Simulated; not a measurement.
**Nudged elastic band, with input and output: MoHCl5F2 (part 1 of 2)**

The run: nudged elastic band of MoHCl5F2. Method and program: RKS PBE/def2-SVP.

The run did not end well. One setting was made poor on purpose. It belongs to a series of runs on one base structure; here: band between the two ends.

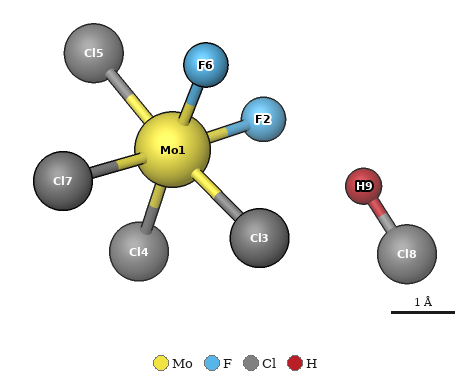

*The starting structure (ball-and-stick view, seen at a tilt; atoms are numbered from 1 in the order of the input). Sticks mark near contacts.*

Bond lengths as drawn: Cl–H 1.30 Å, Cl–Mo 2.29 to 2.31 Å and F–Mo 1.86 to 1.89 Å.

### Input
```yaml
crystal:
  periodic: [false, false, false]
  atoms:
    - { symbol: Mo, position_ang: [-0.183714, -0.036092, -0.311523] }
    - { symbol: F, position_ang: [-0.054743, 0.334149, 1.538968] }
    - { symbol: Cl, position_ang: [2.110714, 0.084871, -0.431506] }
    - { symbol: Cl, position_ang: [-0.378621, 2.213814, -0.718738] }
    - { symbol: Cl, position_ang: [-2.467807, -0.243605, -0.030433] }
    - { symbol: F, position_ang: [-0.014399, -1.835899, 0.141193] }
    - { symbol: Cl, position_ang: [-0.357913, -0.575436, -2.531744] }
    - { symbol: Cl, position_ang: [2.517802, 1.970273, 2.477561] }
    - { symbol: H, position_ang: [1.397581, 1.304125, 2.480221] }
basis:
  gaussian: { orbitals: def2-SVP }
hamiltonian:
  xc: pbe
neb:
  order_check: false
  images: 7
  f_tol: 0.03
  max_iterations: 60
  max_displacement: 0.02
  optimiser: lbfgs
  final_atoms:
    - { symbol: Mo, position_ang: [0.32980191, 0.43143048, -0.4980575] }
    - { symbol: F, position_ang: [-0.24496851, -0.35602898, 3.20840948] }
    - { symbol: Cl, position_ang: [2.43202352, 0.22207411, -1.44282517] }
    - { symbol: Cl, position_ang: [0.00107523, 2.40327147, -1.63277966] }
    - { symbol: Cl, position_ang: [-1.72315845, 0.60359112, 0.52206016] }
    - { symbol: F, position_ang: [0.66296658, -1.1329737, 0.45466939] }
    - { symbol: Cl, position_ang: [-0.58737371, -0.81838347, -2.20055001] }
    - { symbol: Cl, position_ang: [1.2921198, 1.61466859, 1.30059925] }
    - { symbol: H, position_ang: [0.40641362, 0.24855038, 2.90247305] }
  initial_path:
    images:
      - { positions_ang: [[-0.183714, -0.036092, -0.311523], [-0.054743, 0.334149, 1.538968], [2.110714, 0.084871, -0.431506], [-0.378621, 2.213814, -0.718738], [-2.467807, -0.243605, -0.030433], [-0.014399, -1.835899, 0.141193], [-0.357913, -0.575436, -2.531744], [2.517802, 1.970273, 2.477561], [1.397581, 1.304125, 2.480221]] }
      - { positions_ang: [[-0.13727881, -0.0311929, -0.22878495], [-0.04245971, 0.27608153, 1.688253], [2.16103628, 0.06122291, -0.31678341], [-0.28503892, 2.23283315, -0.56644791], [-2.42784265, -0.1885212, -0.01995623], [-0.00908202, -1.82285589, 0.1354644], [-0.26584781, -0.46794683, -2.47054598], [2.31569063, 1.932328, 2.04498551], [1.259723, 1.22425123, 2.34781457]] }
      - { positions_ang: [[-0.09084362, -0.02629379, -0.1460469], [-0.03017642, 0.21801406, 1.837538], [2.21135856, 0.03757482, -0.20206083], [-0.19145683, 2.25185231, -0.41415782], [-2.3878783, -0.1334374, -0.00947946], [-0.00376504, -1.80981278, 0.1297358], [-0.17378261, -0.36045767, -2.40934796], [2.11357926, 1.894383, 1.61241002], [1.12186501, 1.14437745, 2.21540815]] }
      - { positions_ang: [[-0.04440843, -0.02139469, -0.06330884], [-0.01789313, 0.15994659, 1.986823], [2.26168085, 0.01392673, -0.08733824], [-0.09787475, 2.27087146, -0.26186772], [-2.34791396, -0.07835361, 0.0009973], [0.00155194, -1.79676967, 0.1240072], [-0.08171742, -0.2529685, -2.34814995], [1.91146789, 1.85643801, 1.17983453], [0.98400701, 1.06450368, 2.08300172]] }
      - { positions_ang: [[0.00202676, -0.01649558, 0.01942921], [-0.00560984, 0.10187912, 2.136108], [2.31200313, -0.00972136, 0.02738434], [-0.00429266, 2.28989062, -0.10957763], [-2.30794961, -0.02326981, 0.01147407], [0.00686891, -1.78372657, 0.1182786], [0.01034777, -0.14547934, -2.28695193], [1.70935652, 1.81849301, 0.74725904], [0.84614902, 0.9846299, 1.95059529]] }
      - { positions_ang: [[0.08397055, 0.09548593, -0.10994247], [-0.06544951, -0.0125979, 2.40418337], [2.34200823, 0.04822751, -0.34016803], [-0.00295069, 2.31823583, -0.49037814], [-2.16175182, 0.13344542, 0.1391206], [0.17089333, -1.62103835, 0.2023763], [-0.1390826, -0.31370537, -2.26535145], [1.60504734, 1.76753691, 0.88559409], [0.73621517, 0.80061002, 2.18856473]] }
      - { positions_ang: [[0.16591434, 0.20746745, -0.23931414], [-0.12528917, -0.12707493, 2.67225874], [2.37201333, 0.10617638, -0.70772041], [-0.00160871, 2.34658104, -0.87117864], [-2.01555403, 0.29016065, 0.26676712], [0.33491775, -1.45835014, 0.286474], [-0.28851297, -0.4819314, -2.24375097], [1.50073816, 1.7165808, 1.02392914], [0.62628132, 0.61659014, 2.42653417]] }
      - { positions_ang: [[0.24785812, 0.31944896, -0.36868582], [-0.18512884, -0.24155196, 2.94033411], [2.40201842, 0.16412525, -1.07527279], [-0.00026674, 2.37492626, -1.25197915], [-1.86935624, 0.44687589, 0.39441364], [0.49894217, -1.29566192, 0.37057169], [-0.43794334, -0.65015743, -2.22215049], [1.39642898, 1.6656247, 1.1622642], [0.51634747, 0.43257026, 2.66450361]] }
      - { positions_ang: [[0.32980191, 0.43143048, -0.4980575], [-0.24496851, -0.35602898, 3.20840948], [2.43202352, 0.22207411, -1.44282517], [0.00107523, 2.40327147, -1.63277966], [-1.72315845, 0.60359112, 0.52206016], [0.66296658, -1.1329737, 0.45466939], [-0.58737371, -0.81838347, -2.20055001], [1.2921198, 1.61466859, 1.30059925], [0.40641362, 0.24855038, 2.90247305]] }
```

Run as:
```bash
dft run input.yaml --threads 4 --pin off --max-ram 5120MiB --backend cpu --events-out ev --progress --plain --runs-dir out
```

### Log
```
Engine: dft, aarch64-unknown-linux-gnu
Functional definition: PBE
  parameter kappa = 0.804
  parameter beta = 0.06672455060314922
  exchange = pbe_x(kappa = kappa, mu = beta*pi^2/3)
  correlation = pbe_c(beta = beta)
1632 factors; their error is unknown
mean field evaluation 1: about -69865.3686 eV, gradient 5.8e1 eV
mean field evaluation 2: about -69550.6365 eV, gradient 3.5e2 eV
mean field evaluation 4: about -69862.1825 eV, gradient 6.6e1 eV
mean field evaluation 8: about -69871.8588 eV, gradient 4.6e-2 eV
mean field evaluation 16: about -69840.7975 eV, gradient 6.8e1 eV
mean field -69871.77030370 eV, -2567.7401978739 hartree, gradient 1.1e-5 eV, S^2 0.000000; 0 other end points of the search recorded, 0 dependent functions left out
the calculation of the forces begins
reference -69871.77037684 eV, -2567.7402005618 hartree; 59, 59 occupied and 95, 95 virtual orbitals, 1632 factors
1632 factors; their error is unknown
mean field evaluation 32: about -69865.4551 eV, gradient 5.7e1 eV
mean field -69871.37536023 eV, -2567.7256839692 hartree, gradient 2.1e-5 eV, S^2 0.000000; 1 other end points of the search recorded, 0 dependent functions left out
[... from here on the field's lines of each further geometry are left out, up to the last ...]
NEB iter   1: max|band force component| = 8.399e0 eV/Å  barrier→ = 8.8190 eV  barrier← = 8.4240 eV  Δτ_max = 0.0200 Å  (1346 SCF iters)
NEB iter   2: max|band force component| = 7.783e0 eV/Å  barrier→ = 8.1892 eV  barrier← = 7.7943 eV  Δτ_max = 0.0200 Å  (282 SCF iters)
NEB iter   3: max|band force component| = 7.247e0 eV/Å  barrier→ = 7.6187 eV  barrier← = 7.2237 eV  Δτ_max = 0.0200 Å  (277 SCF iters)
NEB iter   4: max|band force component| = 6.960e0 eV/Å  barrier→ = 7.1458 eV  barrier← = 6.7509 eV  Δτ_max = 0.0200 Å  (273 SCF iters)
NEB iter   5: max|band force component| = 6.729e0 eV/Å  barrier→ = 6.7311 eV  barrier← = 6.3362 eV  Δτ_max = 0.0200 Å  (271 SCF iters)
NEB iter   6: max|band force component| = 6.544e0 eV/Å  barrier→ = 6.3795 eV  barrier← = 5.9846 eV  Δτ_max = 0.0200 Å  (273 SCF iters)
NEB iter   7: max|band force component| = 6.387e0 eV/Å  barrier→ = 6.0679 eV  barrier← = 5.6730 eV  Δτ_max = 0.0200 Å  (272 SCF iters)
NEB iter   8: max|band force component| = 6.255e0 eV/Å  barrier→ = 5.7943 eV  barrier← = 5.3994 eV  Δτ_max = 0.0200 Å  (262 SCF iters)
NEB iter   9: max|band force component| = 6.138e0 eV/Å  barrier→ = 5.5487 eV  barrier← = 5.1538 eV  Δτ_max = 0.0200 Å  (271 SCF iters)
NEB iter  10: max|band force component| = 6.030e0 eV/Å  barrier→ = 5.3251 eV  barrier← = 4.9302 eV  Δτ_max = 0.0200 Å  (259 SCF iters)
NEB iter  11: max|band force component| = 5.927e0 eV/Å  barrier→ = 5.1192 eV  barrier← = 4.7243 eV  Δτ_max = 0.0200 Å  (260 SCF iters)
NEB iter  12: max|band force component| = 5.823e0 eV/Å  barrier→ = 4.9268 eV  barrier← = 4.5319 eV  Δτ_max = 0.0200 Å  (260 SCF iters)
NEB iter  13: max|band force component| = 5.716e0 eV/Å  barrier→ = 4.7456 eV  barrier← = 4.3506 eV  Δτ_max = 0.0200 Å  (260 SCF iters)
NEB iter  14: max|band force component| = 5.605e0 eV/Å  barrier→ = 4.5736 eV  barrier← = 4.1787 eV  Δτ_max = 0.0200 Å  (261 SCF iters)
NEB iter  15: max|band force component| = 5.487e0 eV/Å  barrier→ = 4.4092 eV  barrier← = 4.0143 eV  Δτ_max = 0.0200 Å  (259 SCF iters)
NEB iter  16: max|band force component| = 5.364e0 eV/Å  barrier→ = 4.2516 eV  barrier← = 3.8567 eV  Δτ_max = 0.0200 Å  (261 SCF iters)
NEB iter  17: max|band force component| = 5.234e0 eV/Å  barrier→ = 4.0997 eV  barrier← = 3.7047 eV  Δτ_max = 0.0200 Å  (262 SCF iters)
NEB iter  18: max|band force component| = 5.097e0 eV/Å  barrier→ = 3.9530 eV  barrier← = 3.5580 eV  Δτ_max = 0.0200 Å  (262 SCF iters)
NEB iter  19: max|band force component| = 4.954e0 eV/Å  barrier→ = 3.8109 eV  barrier← = 3.4160 eV  Δτ_max = 0.0200 Å  (261 SCF iters)
NEB iter  20: max|band force component| = 4.805e0 eV/Å  barrier→ = 3.6731 eV  barrier← = 3.2781 eV  Δτ_max = 0.0200 Å  (259 SCF iters)
NEB iter  21: max|band force component| = 4.649e0 eV/Å  barrier→ = 3.5391 eV  barrier← = 3.1441 eV  Δτ_max = 0.0200 Å  (261 SCF iters)
NEB iter  22: max|band force component| = 4.488e0 eV/Å  barrier→ = 3.4085 eV  barrier← = 3.0135 eV  Δτ_max = 0.0200 Å  (261 SCF iters)
NEB iter  23: max|band force component| = 4.321e0 eV/Å  barrier→ = 3.2808 eV  barrier← = 2.8859 eV  Δτ_max = 0.0200 Å  (267 SCF iters)
NEB iter  24: max|band force component| = 4.148e0 eV/Å  barrier→ = 3.1556 eV  barrier← = 2.7606 eV  Δτ_max = 0.0200 Å  (270 SCF iters)
NEB iter  25: max|band force component| = 3.970e0 eV/Å  barrier→ = 3.0322 eV  barrier← = 2.6372 eV  Δτ_max = 0.0200 Å  (269 SCF iters)
NEB iter  26: max|band force component| = 3.785e0 eV/Å  barrier→ = 2.9101 eV  barrier← = 2.5152 eV  Δτ_max = 0.0200 Å  (264 SCF iters)
NEB iter  27: max|band force component| = 3.595e0 eV/Å  barrier→ = 2.7889 eV  barrier← = 2.3940 eV  Δτ_max = 0.0200 Å  (267 SCF iters)
NEB iter  28: max|band force component| = 3.401e0 eV/Å  barrier→ = 2.6684 eV  barrier← = 2.2735 eV  Δτ_max = 0.0200 Å  (264 SCF iters)
NEB iter  29: max|band force component| = 3.204e0 eV/Å  barrier→ = 2.5492 eV  barrier← = 2.1542 eV  Δτ_max = 0.0200 Å  (267 SCF iters)
NEB iter  30: max|band force component| = 3.009e0 eV/Å  barrier→ = 2.4372 eV  barrier← = 2.0423 eV  Δτ_max = 0.0200 Å  (263 SCF iters)
NEB iter  31: max|band force component| = 2.826e0 eV/Å  barrier→ = 2.3364 eV  barrier← = 1.9415 eV  Δτ_max = 0.0200 Å  (263 SCF iters)
NEB iter  32: max|band force component| = 2.638e0 eV/Å  barrier→ = 2.2398 eV  barrier← = 1.8449 eV  Δτ_max = 0.0200 Å  (262 SCF iters)
NEB iter  33: max|band force component| = 2.453e0 eV/Å  barrier→ = 2.1530 eV  barrier← = 1.7581 eV  Δτ_max = 0.0200 Å  (263 SCF iters)
NEB iter  34: max|band force component| = 2.266e0 eV/Å  barrier→ = 2.0723 eV  barrier← = 1.6773 eV  Δτ_max = 0.0200 Å  (263 SCF iters)
NEB iter  35: max|band force component| = 2.082e0 eV/Å  barrier→ = 2.0016 eV  barrier← = 1.6066 eV  Δτ_max = 0.0200 Å  (261 SCF iters)
NEB iter  36: max|band force component| = 1.897e0 eV/Å  barrier→ = 1.9363 eV  barrier← = 1.5414 eV  Δτ_max = 0.0200 Å  (263 SCF iters)
NEB iter  37: max|band force component| = 1.720e0 eV/Å  barrier→ = 1.8818 eV  barrier← = 1.4869 eV  Δτ_max = 0.0200 Å  (261 SCF iters)
NEB iter  38: max|band force component| = 1.553e0 eV/Å  barrier→ = 1.8324 eV  barrier← = 1.4375 eV  Δτ_max = 0.0200 Å  (260 SCF iters)
NEB iter  39: max|band force component| = 1.407e0 eV/Å  barrier→ = 1.7924 eV  barrier← = 1.3974 eV  Δτ_max = 0.0200 Å  (262 SCF iters)
NEB iter  40: max|band force component| = 1.274e0 eV/Å  barrier→ = 1.7571 eV  barrier← = 1.3622 eV  Δτ_max = 0.0200 Å  (263 SCF iters)
NEB iter  41: max|band force component| = 1.160e0 eV/Å  barrier→ = 1.7252 eV  barrier← = 1.3302 eV  Δτ_max = 0.0200 Å  (267 SCF iters)
NEB iter  42: max|band force component| = 1.059e0 eV/Å  barrier→ = 1.6949 eV  barrier← = 1.3000 eV  Δτ_max = 0.0200 Å  (269 SCF iters)
NEB iter  43: max|band force component| = 9.688e-1 eV/Å  barrier→ = 1.6637 eV  barrier← = 1.2688 eV  Δτ_max = 0.0200 Å  (269 SCF iters)
NEB iter  44: max|band force component| = 8.883e-1 eV/Å  barrier→ = 1.6308 eV  barrier← = 1.2358 eV  Δτ_max = 0.0200 Å  (270 SCF iters)
NEB iter  45: max|band force component| = 8.068e-1 eV/Å  barrier→ = 1.5958 eV  barrier← = 1.2008 eV  Δτ_max = 0.0200 Å  (268 SCF iters)
NEB iter  46: max|band force component| = 7.242e-1 eV/Å  barrier→ = 1.5596 eV  barrier← = 1.1647 eV  Δτ_max = 0.0200 Å  (268 SCF iters)
NEB iter  47: max|band force component| = 6.405e-1 eV/Å  barrier→ = 1.5234 eV  barrier← = 1.1285 eV  Δτ_max = 0.0200 Å  (269 SCF iters)
NEB iter  48: max|band force component| = 5.532e-1 eV/Å  barrier→ = 1.4890 eV  barrier← = 1.0940 eV  Δτ_max = 0.0200 Å  (262 SCF iters)
NEB iter  49: max|band force component| = 5.461e-1 eV/Å  barrier→ = 1.4574 eV  barrier← = 1.0624 eV  CI = image 4  Δτ_max = 0.0080 Å  (263 SCF iters)
NEB iter  50: max|band force component| = 4.975e-1 eV/Å  barrier→ = 1.4449 eV  barrier← = 1.0500 eV  CI = image 4  Δτ_max = 0.0200 Å  (247 SCF iters)
NEB iter  51: max|band force component| = 3.885e-1 eV/Å  barrier→ = 1.4169 eV  barrier← = 1.0219 eV  CI = image 4  Δτ_max = 0.0200 Å  (263 SCF iters)
NEB iter  52: max|band force component| = 2.887e-1 eV/Å  barrier→ = 1.3919 eV  barrier← = 0.9970 eV  CI = image 4  Δτ_max = 0.0200 Å  (264 SCF iters)
NEB iter  53: max|band force component| = 2.507e-1 eV/Å  barrier→ = 1.3707 eV  barrier← = 0.9758 eV  CI = image 4  Δτ_max = 0.0200 Å  (254 SCF iters)
NEB iter  54: max|band force component| = 2.655e-1 eV/Å  barrier→ = 1.3531 eV  barrier← = 0.9581 eV  CI = image 4  Δτ_max = 0.0053 Å  (260 SCF iters)
NEB iter  55: max|band force component| = 2.672e-1 eV/Å  barrier→ = 1.3502 eV  barrier← = 0.9552 eV  CI = image 4  Δτ_max = 0.0054 Å  (233 SCF iters)
NEB iter  56: max|band force component| = 2.674e-1 eV/Å  barrier→ = 1.3475 eV  barrier← = 0.9526 eV  CI = image 4  Δτ_max = 0.0054 Å  (225 SCF iters)
NEB iter  57: max|band force component| = 2.658e-1 eV/Å  barrier→ = 1.3451 eV  barrier← = 0.9502 eV  CI = image 4  Δτ_max = 0.0200 Å  (223 SCF iters)
NEB iter  58: max|band force component| = 2.718e-1 eV/Å  barrier→ = 1.3372 eV  barrier← = 0.9423 eV  CI = image 4  Δτ_max = 0.0052 Å  (262 SCF iters)
NEB iter  59: max|band force component| = 2.720e-1 eV/Å  barrier→ = 1.3356 eV  barrier← = 0.9407 eV  CI = image 4  Δτ_max = 0.0052 Å  (225 SCF iters)
the calculation of the forces begins
reference -69870.81862646 eV, -2567.7052243807 hartree; 59, 59 occupied and 95, 95 virtual orbitals, 1632 factors
these checks for a lower state are left out or cut short: starts, cluster_reference, orbital_swaps, neighbouring_geometries, increment
1632 factors; their error is unknown
mean field -69871.22942461 eV, -2567.7203209342 hartree, gradient 1.9e-5 eV, S^2 0.000000; 0 other end points of the search recorded, 0 dependent functions left out
the calculation of the forces begins
reference -69871.22950008 eV, -2567.7203237075 hartree; 59, 59 occupied and 95, 95 virtual orbitals, 1632 factors
NEB iter  60: max|band force component| = 2.711e-1 eV/Å  barrier→ = 1.3342 eV  barrier← = 0.9392 eV  CI = image 4  Δτ_max = 0.0200 Å  (223 SCF iters)
```

Time and hardware: the PBE/def2-SVP path search behind this (9 atoms in its input) lasted 24 min of wall time on 4 threads of Arm Neoverse V1, with a peak memory of 0.32 GiB. The host was shared, so the time is rough. The program was a development build.
